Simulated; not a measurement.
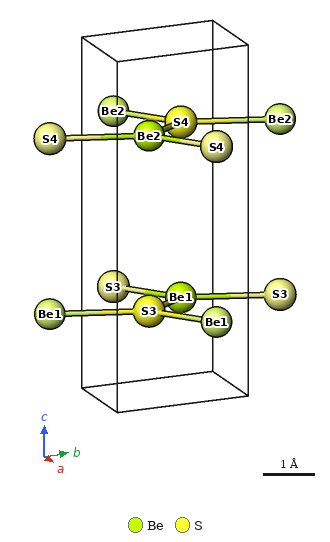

**Figure 1.** The input geometry (ball-and-stick view of the cell of the calculation, seen slightly off an axis; neighbours outside the cell are drawn fainter; atoms are numbered from 1 in the order of the input).

# Single-point calculation, with input and output: BeS

BeS (4 atoms in the cell), computed with DFT, PBEsol, plane waves, PAW, no spin polarisation.

The structure was built on a prototype by a generator. Some settings of this run were made unusual or wrong on purpose. The geometry comes from this level: r2SCAN. Figures and captions count atoms from 1; the log counts them from 0 in places.

**The input**
```yaml
crystal:
  lattice:
    - [3.4621569796, 0.0, 0.0]
    - [-1.7310784898, 2.9983158962, 0.0]
    - [0.0, 0.0, 6.9924342115]
  atoms:
    - { symbol: Be, position: [0.3333333333, 0.6666666667, 0.25] }
    - { symbol: Be, position: [0.6666666667, 0.3333333333, 0.75] }
    - { symbol: S, position: [0.6666666667, 0.3333333333, 0.25] }
    - { symbol: S, position: [0.3333333333, 0.6666666667, 0.75] }
kpoints:
  mp_grid: { grid: [12, 12, 4] }
hamiltonian:
  xc: pbesol
scf:
  occupations: { method: fixed }
output:
  optics:
    e_range: [0.5, 6]
    de: 0.05
    sigma: 5
    scissors: 0.6
    scheme: fermi_dirac
    bands: scf
  write_density: true
  write_potential: true
  elf: true
  volumetric_format: npy
```

Run as:
```bash
dft run input.yaml --threads 4 --pin off --max-ram 3686MiB --backend cpu --events-out ev --progress --plain --runs-dir out
```

**Log**
```
Engine: dft, x86_64-unknown-linux-gnu
Pseudopotentials: kind: paw
Pseudopotential: Be, paw, valence charge 2, recommended cutoff 420 eV (normal), Be.paw
Pseudopotential: S, paw, valence charge 6, recommended cutoff 420 eV (normal), S.paw
Functional definition: PBEsol
  exchange = pbesol_x
  correlation = pbesol_c
Crystal: 4 atoms, lattice volume = 72.586 Å³
Basis set: ecut = 420 eV, 1397 PW (Γ)
Bands: 12, of which v1, the nominal top of the filled ones, is band 8 counted from 1 (7 counted from 0)
Symmetry: 24 space group operations
Space group: P63/mmc (ITA 194), of the structure as read, at distance tolerance 4.2e-5 Å
k-points: 57 of 576
Non-local potential: Be, projectors of the file, l = 0: 2, l = 1: 2, l = 2: 1
Non-local potential: S, projectors of the file, l = 0: 2, l = 1: 2, l = 2: 2
PAW form: soft (Blöchl's): semilocal exchange-correlation on the pseudo side does not see the compensation charge
PAW frozen core: Be, regenerated for the run's functional, and the local potential with it (the file was generated under x = pbe(κ = 0.804, μ = 0.2195149727645171), c = pbe(β = 0.06672455060314922))
PAW frozen core: S, regenerated for the run's functional, and the local potential with it (the file was generated under x = pbe(κ = 0.804, μ = 0.2195149727645171), c = pbe(β = 0.06672455060314922))
PAW one-centre angular grid: Be, 110 points (default); XC on 64 Gauss nodes
PAW one-centre angular grid: S, 110 points (default); XC on 64 Gauss nodes
Initial density: superposition of atomic densities (neutral atoms: chi_scale 0, normalization atom), corrected by the library's trained network
Initial wavefunctions: pseudopotential atomic-orbital guess
Functional: x = pbesol(κ = 0.804, μ = 0.12345679012345678), c = pbesol(β = 0.046)
SCF iter   1: F=—  HF=-1953.883481 eV  |F-HF|=—  |Δ(HF+E_count)|=         —  Δρ=3.90e-3  dr2=1.86e-2  ethr=1.77e-3  ⟨swp⟩=4.6  Hψ=4220  notcnv=0  defer=62
preconditioner: auto → none  [insulator: Δε(μ)=3.727 eV  Ē_g=10.322 eV  n_scr=10 (ndim 8)  ℏωp=17.4 eV  f_vac=0.009  ε∞_Penn≈3.9]
SCF iter   2: F=—  HF=-1953.878537 eV  |F-HF|=—  |Δ(HF+E_count)|=   4.94e-3  Δρ=1.15e-3  dr2=8.59e-4  ethr=1.16e-4  ⟨swp⟩=2.6  Hψ=1656  notcnv=0  defer=114
SCF iter   3: F=—  HF=-1953.878854 eV  |F-HF|=—  |Δ(HF+E_count)|=   3.17e-4  Δρ=4.45e-4  dr2=1.07e-4  ethr=5.37e-6  ⟨swp⟩=2.9  Hψ=1137  notcnv=0  defer=114
SCF iter   4: F=—  HF=-1953.878947 eV  |F-HF|=—  |Δ(HF+E_count)|=   9.29e-5  Δρ=4.77e-5  dr2=8.17e-7  ethr=6.69e-7  ⟨swp⟩=2.4  Hψ=1153  notcnv=0  defer=80
SCF iter   5: F=—  HF=-1953.878949 eV  |F-HF|=—  |Δ(HF+E_count)|=   2.53e-6  Δρ=7.15e-6  dr2=2.26e-8  ethr=5.11e-9  ⟨swp⟩=2.1  Hψ=1073  notcnv=0  defer=18
SCF iter   6: F=—  HF=-1953.878949 eV  |F-HF|=—  |Δ(HF+E_count)|=   6.80e-8  Δρ=7.11e-7  dr2=3.47e-10  ethr=1.41e-10  ⟨swp⟩=2.0  Hψ=1116  notcnv=0  defer=18
SCF iter   7: F=-1953.878949 eV  HF=-1953.878949 eV  |F-HF|=1.82e-12  |Δ(HF+E_count)|=  8.51e-10  Δρ=4.67e-8  dr2=1.56e-12  ethr=1.00e-12  ⟨swp⟩=5.1  Hψ=3055  notcnv=0
SCF 1 converged in 7 iterations: F = -1953.878949 eV  dr2 = 1.56e-12
  greatest PAW one-centre occupation: 0.845 electrons in one spin orbital (limit 2), on the S atom at site 3 (counted from 0), in its partial waves of l = 0
```

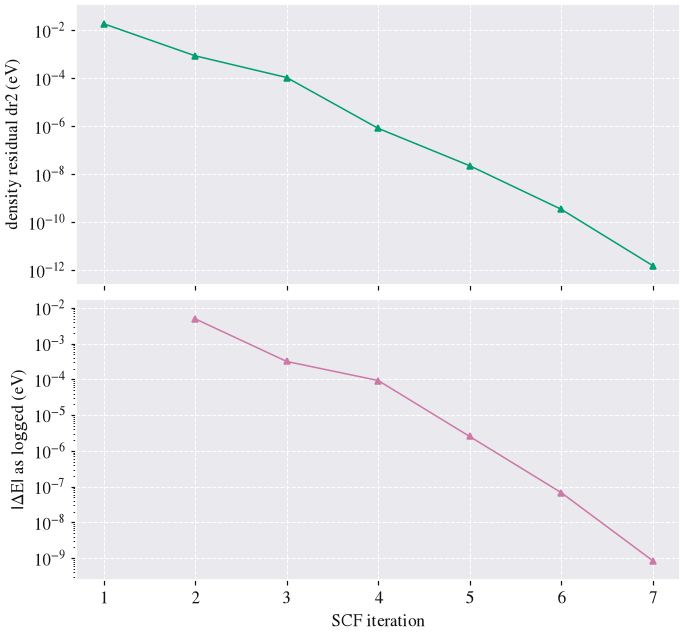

**Figure 2.** Convergence of the self-consistent field: density residual dr2 and size of the energy change against the SCF iteration. The residual falls at every step.

```
Optics k sum: 0 of 57 k-points
Optics k sum: 3 of 57 k-points
Optics k sum: 6 of 57 k-points
Optics k sum: 9 of 57 k-points
Optics k sum: 12 of 57 k-points
Optics k sum: 15 of 57 k-points
Optics k sum: 18 of 57 k-points
Optics k sum: 20 of 57 k-points
Optics k sum: 23 of 57 k-points
Optics k sum: 26 of 57 k-points
Optics k sum: 29 of 57 k-points
Optics k sum: 32 of 57 k-points
Optics k sum: 35 of 57 k-points
Optics k sum: 38 of 57 k-points
Optics k sum: 40 of 57 k-points
Optics k sum: 43 of 57 k-points
Optics k sum: 46 of 57 k-points
Optics k sum: 49 of 57 k-points
Optics k sum: 52 of 57 k-points
Optics k sum: 55 of 57 k-points
Optics k sum: 57 of 57 k-points
SCF converged after 7 iterations
Free energy (F): -1953.878949 eV
Harris-Foulkes:  -1953.878949 eV  (|F-HF|=1.82e-12)
Internal energy: -1953.878949 eV  (E = F + TS)
E sigma→0 (E₀):  -1953.878949 eV
Fermi energy:    2.547940 eV
--- Per-component energies (eV) ---
  E_band       = -33.395916
  E_kinetic    = 253.126329
  E_local      = -335.485018  (includes V_loc(G=0)·N_el)
  E_nonlocal   = 66.240255
  E_hartree    = 105.188654
  E_xc         = -230.301733
  E_vxc        = -214.805372  (∫ρ·V_xc dr)
  E_paw        = -1283.051505  (= ΣΔE_a)
  E_vpaw       = -12.849420  (= ΣTr[D̂ρ^β])
  E_aug_tail   = 0.000002  (compensation charges beyond the density's cutoff)
  E_ewald      = -529.738895
  E_core_change = 0.142961  (= ΣΔE_core)
  E_smearing   = -0.000000  (= −TS)
  E_closure    = -0.000000  (closes the sum)
  Σ components = -1953.878949   (vs F -1953.878949, Δ=0.00e0)
--- Band table (eV; the first three rows and the last of 57) ---
  k-point 0: bands = ["-10.0232", "-9.5767", "-1.0357", "1.6983", "1.6983", "1.8759", "1.8909", "1.8909", "7.1900", "8.6371", "8.6573", "8.6573"]
  k-point 1: bands = ["-9.9639", "-9.6490", "-0.7114", "1.2695", "1.7257", "1.7257", "1.8618", "1.8618", "7.8525", "8.6853", "8.7050", "8.7050"]
  k-point 2: bands = ["-9.8128", "-9.8128", "0.1620", "0.1620", "1.7929", "1.7929", "1.7929", "1.7929", "8.6485", "8.6485", "8.8296", "8.8296"]
  k-point 56: bands = ["-8.6145", "-8.6145", "-1.5164", "-1.5164", "-1.4086", "-1.4086", "2.3335", "2.3335", "6.6484", "6.6484", "10.0525", "10.0525"]
```

**File rho_z.tsv**
```
# z_ang	rho[e/angstrom^3]
# format = dft-planar-average/11
# lattice	3.462156980	0.000000000	0.000000000
# lattice	-1.731078490	2.998315896	0.000000000
# lattice	0.000000000	0.000000000	6.992434211
# sites	4
# site	4	0.000000000	1.998877264	1.748108553
# site	4	1.731078490	0.999438632	5.244325659
# site	16	1.731078490	0.999438632	1.748108553
# site	16	0.000000000	1.998877264	5.244325659
0.000000	3.320186e-2
0.145676	3.604265e-2
0.291351	4.508864e-2
0.437027	6.186183e-2
0.582703	8.879110e-2
0.728379	1.288843e-1
0.874054	1.845849e-1
1.019730	2.543600e-1
1.165406	3.288650e-1
1.311081	3.924298e-1
1.456757	4.324210e-1
1.602433	4.489915e-1
1.748109	4.524370e-1
1.893784	4.489915e-1
2.039460	4.324210e-1
2.185136	3.924298e-1
2.330811	3.288650e-1
2.476487	2.543600e-1
2.622163	1.845849e-1
2.767839	1.288843e-1
2.913514	8.879110e-2
3.059190	6.186183e-2
3.204866	4.508864e-2
3.350541	3.604265e-2
3.496217	3.320186e-2
3.641893	3.604265e-2
3.787569	4.508864e-2
3.933244	6.186183e-2
4.078920	8.879110e-2
4.224596	1.288843e-1
4.370271	1.845849e-1
4.515947	2.543600e-1
4.661623	3.288650e-1
4.807299	3.924298e-1
4.952974	4.324210e-1
5.098650	4.489915e-1
5.244326	4.524370e-1
5.390001	4.489915e-1
5.535677	4.324210e-1
5.681353	3.924298e-1
5.827029	3.288650e-1
5.972704	2.543600e-1
6.118380	1.845849e-1
6.264056	1.288843e-1
6.409731	8.879110e-2
6.555407	6.186183e-2
6.701083	4.508864e-2
6.846758	3.604265e-2
```

**File v_z.tsv**
```
# z_ang	v_es[eV]	v_tot[eV]
# format = dft-planar-average/11
# xc	pbesol
# density_cutoff_ev	1680
# datasets	Be=:simpson_from_first_knot:soft:shift=-187476	S=:simpson_from_first_knot:soft:shift=-322627
# lattice	3.462156980	0.000000000	0.000000000
# lattice	-1.731078490	2.998315896	0.000000000
# lattice	0.000000000	0.000000000	6.992434211
# sites	4
# site	4	0.000000000	1.998877264	1.748108553
# site	4	1.731078490	0.999438632	5.244325659
# site	16	1.731078490	0.999438632	1.748108553
# site	16	0.000000000	1.998877264	5.244325659
0.000000	8.348586e0	2.963161e0
0.145676	8.284532e0	2.828072e0
0.291351	8.078867e0	2.386133e0
0.437027	7.699021e0	1.479006e0
0.582703	7.076449e0	8.083312e-2
0.728379	6.109993e0	-1.758199e0
0.874054	4.614743e0	-4.159010e0
1.019730	2.293818e0	-7.350323e0
1.165406	-9.074641e-1	-1.134852e1
1.311081	-4.250631e0	-1.551273e1
1.456757	-6.860133e0	-1.896670e1
1.602433	-8.463879e0	-2.118592e1
1.748109	-9.010088e0	-2.195111e1
1.893784	-8.463879e0	-2.118592e1
2.039460	-6.860133e0	-1.896670e1
2.185136	-4.250631e0	-1.551273e1
2.330811	-9.074641e-1	-1.134852e1
2.476487	2.293818e0	-7.350323e0
2.622163	4.614743e0	-4.159010e0
2.767839	6.109993e0	-1.758199e0
2.913514	7.076449e0	8.083312e-2
3.059190	7.699021e0	1.479006e0
3.204866	8.078867e0	2.386133e0
3.350541	8.284532e0	2.828072e0
3.496217	8.348586e0	2.963161e0
3.641893	8.284532e0	2.828072e0
3.787569	8.078867e0	2.386133e0
3.933244	7.699021e0	1.479006e0
4.078920	7.076449e0	8.083312e-2
4.224596	6.109993e0	-1.758199e0
4.370271	4.614743e0	-4.159010e0
4.515947	2.293818e0	-7.350323e0
4.661623	-9.074641e-1	-1.134852e1
4.807299	-4.250631e0	-1.551273e1
4.952974	-6.860133e0	-1.896670e1
5.098650	-8.463879e0	-2.118592e1
5.244326	-9.010088e0	-2.195111e1
5.390001	-8.463879e0	-2.118592e1
5.535677	-6.860133e0	-1.896670e1
5.681353	-4.250631e0	-1.551273e1
5.827029	-9.074641e-1	-1.134852e1
5.972704	2.293818e0	-7.350323e0
6.118380	4.614743e0	-4.159010e0
6.264056	6.109993e0	-1.758199e0
6.409731	7.076449e0	8.083312e-2
6.555407	7.699021e0	1.479006e0
6.701083	8.078867e0	2.386133e0
6.846758	8.284532e0	2.828072e0
```

**File optics_head.txt**
```
# E[eV]	eps2_xx	eps2_yy	eps2_zz	eps2_xy	eps2_xz	eps2_yz	eps1_xx	eps1_yy	eps1_zz	eps1_xy	eps1_xz	eps1_yz	loss_summed_bands_xx	loss_summed_bands_yy	loss_summed_bands_zz
# format = dft-optics/6
# eps_inf(xx yy zz) = 2.959808 2.959808 2.195114
# eps_inf_bands = summed_by_request
# eps_inf_summed_bands(xx yy zz) = 2.959808 2.959808 2.195114
# k_sum = mesh_cells
# eps2_relative_error = 0.0030
# eps_inf_relative_error = 0.0051
# f_sum_n_eff(xx yy zz) = 8.495111 8.495111 5.047126 of n_electrons = 16.000000
# f_sum_n_eff_momentum_only(xx yy zz) = 10.590026 10.590026 6.588048
# loss_f_sum_n_eff(xx yy zz) = 9.218837 9.218837 5.505653
# perfect_screening_sum(xx yy zz) = 0.662140 0.662140 0.544443
# perfect_screening_sum_on_rows(xx yy zz) = 0.662140 0.662140 0.544443
# the maxima of the summed bands' own loss function (the loss_summed_bands columns) are measured between the rows too: peak_sampling_summed_bands says what part of their heights the rows count for, and missed_extrema_summed_bands lists those of which they count for under four fifths, the half width
# peak_sampling_summed_bands_xx(least_part_sampled least_sampled_at_ev n_extrema n_missed) = none
# peak_sampling_summed_bands_yy(least_part_sampled least_sampled_at_ev n_extrema n_missed) = none
# peak_sampling_summed_bands_zz(least_part_sampled least_sampled_at_ev n_extrema n_missed) = none
# n_bands = 12
# the loss_summed_bands columns' heights are not shown to be converged in n_bands (the SCF's count)
# valid_up_to_ev = 0.000000
# loss_band_truncation_warned_of = loss_summed_bands_xx loss_summed_bands_yy loss_summed_bands_zz
# least_direct_gap_ev = 3.998409e0 at k(fractional) = 0.000000 -0.500000 0.250000, k_point = 19, channel = 0, bands = 7 8 (counted from 0)
# evaluated_top_ev = 121.150000
# all_electron_strengths = true
```

**What the run reported**

| quantity | value |
| --- | --- |
| outcome | converged |
| space group (tolerance 0.01 Å) | P6₃/mmc (194) |
| electrons treated | 16 |
| free energy | −1953.8789 eV |
| Fermi energy | 2.548 eV |
| gap on the k-point mesh | 3.78 eV |
| hardware | 4 threads of Intel Xeon @ 2.50GHz (Skylake/Cascade Lake), 189 GiB of memory available, shared host |
| wall time | 7.5 s (CPU time 26 s) |
| peak memory | 0.43 GiB |

Some settings of this run were drawn to be unusual or wrong. It converged; results that depend on the unusual settings are not reference values.
